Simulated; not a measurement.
```cif
data_structure
_symmetry_space_group_name_H-M 'P 1'
_symmetry_Int_Tables_number 1
_cell_length_a 5.1504
_cell_length_b 5.1504
_cell_length_c 3.8763
_cell_angle_alpha 90.000
_cell_angle_beta 90.000
_cell_angle_gamma 90.000
_cell_volume 102.83
loop_
_atom_site_label
_atom_site_type_symbol
_atom_site_fract_x
_atom_site_fract_y
_atom_site_fract_z
_atom_site_occupancy
Ta1 Ta 0.50000 0.50000 0.50000 1
Ta2 Ta 0.00000 0.00000 0.50000 1
Bi1 Bi 0.00000 0.50000 0.00000 1
Bi2 Bi 0.50000 0.00000 0.00000 1
O1 O 0.00000 0.00000 0.00000 1
```

Space group P4/mmm; a structure generated by program, which may or may not match a known phase.

Computed with DFT PBE, scalar-relativistic, plane waves, PAW.

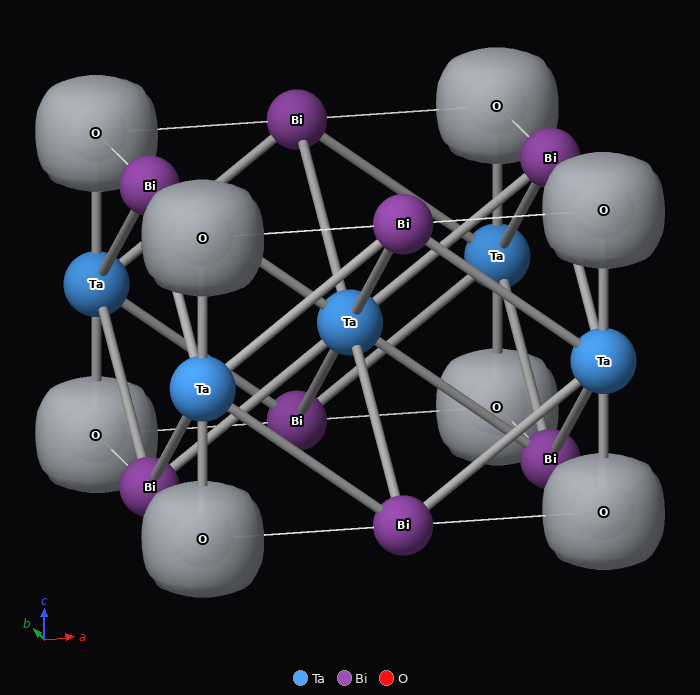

Ta$_{2}$Bi$_{2}$O. Isosurface of the electron localisation function at 0.7 (grey), seen slightly off an axis. Only the valence region is drawn (cores and ρ < 0.01 e/Å³ removed). Sticks mark near contacts.

Core electrons are frozen (PAW), and the valence fields are smoothed inside the atomic spheres.

### Identify the bonds, lone pairs and shells in this picture.

The surface consists of one region wrapped around O (its valence shell), counted in one cell of 5 atoms. Any copies at cell faces, edges or corners count once.

Values along some short contacts:
Ta–O (1.94 Å): the ELF peaks at about 0.85 in the valence shell of O, 0.6 Å from its nucleus, and drops to about 0.20 between the two atoms; no localised pair shows between them. Ta–Bi (3.22 Å): the ELF is about 0.40 at the midpoint.

The PBE cell relaxation behind this (5 atoms in its input) took 2.9 min of wall time on one thread of AMD EPYC (Zen 3), with a peak memory of 0.58 GiB. Command: `dft run input.yaml --threads 1 --pin off --max-ram 2560MiB --backend cpu --events-out ev --progress --plain --runs-dir out`. The host was shared, and the program was a development build.
